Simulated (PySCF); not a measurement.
```xyz
18

C     3.8772    0.1663    0.0025
C     2.7461    0.3629   -0.3516
C     1.4268    0.6176   -0.7765
C     0.3647   -0.0880   -0.3772
C     0.4510   -1.2326    0.5792
C    -1.0186    0.2492   -0.8637
N    -1.8116    0.8432    0.1987
C    -2.9005    0.2422    0.7094
O    -3.3617   -0.8054    0.3328
H     4.8629   -0.0136    0.3124
H     1.3168    1.4374   -1.4764
H     0.2751   -2.1685    0.0483
H     1.4299   -1.2759    1.0495
H    -0.3180   -1.1448    1.3454
H    -1.5520   -0.6582   -1.1617
H    -0.9766    0.9387   -1.7135
H    -1.4714    1.7026    0.5995
H    -3.3487    0.8332    1.5312
```

Geometry: GFN2-xTB.

Computed with PBE0/def2-SVPD, SCF density, gas phase (PySCF).

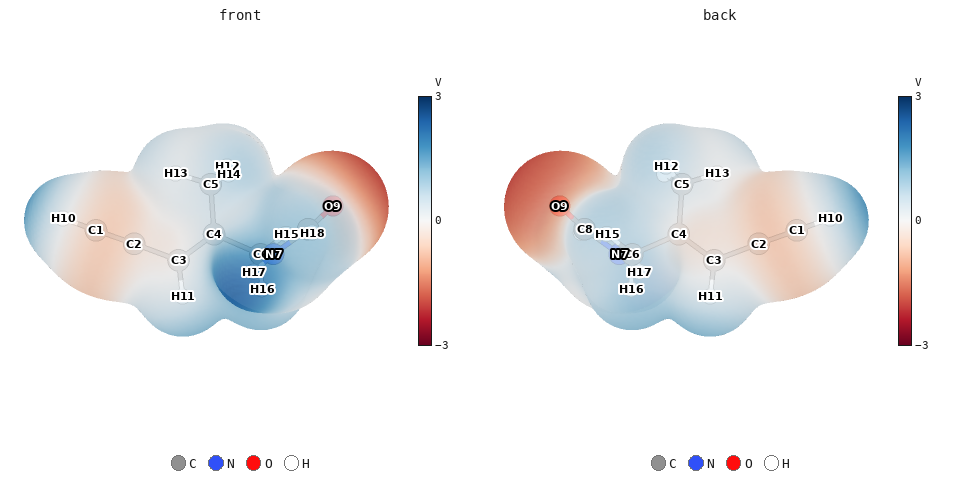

C7H9NO (SMILES C#C/C=C(\C)CNC=O). The electrostatic potential painted on the density surface at 0.002 e/bohr³, seen from the front and from behind; the colour scale runs from red (negative) to blue (positive).

Which sites attract a positive test charge, and which a negative one?

A positive charge is drawn to the negative regions and a negative charge to the positive ones. The most negative region (about −1.9 V) lies over O9, the most positive (about +2.4 V) over H17. O9 is a likely acceptor of a hydrogen bond.

What dipole moment does the calculation give?

Its dipole moment is 3.09 D.

Timing: the TDDFT PBE0/def2-SVPD run behind this (18 atoms in its input) took 59 s of wall time on one thread of Arm Neoverse V1, with a peak memory of 1 GiB. The host was shared with other jobs, which can slow a run.
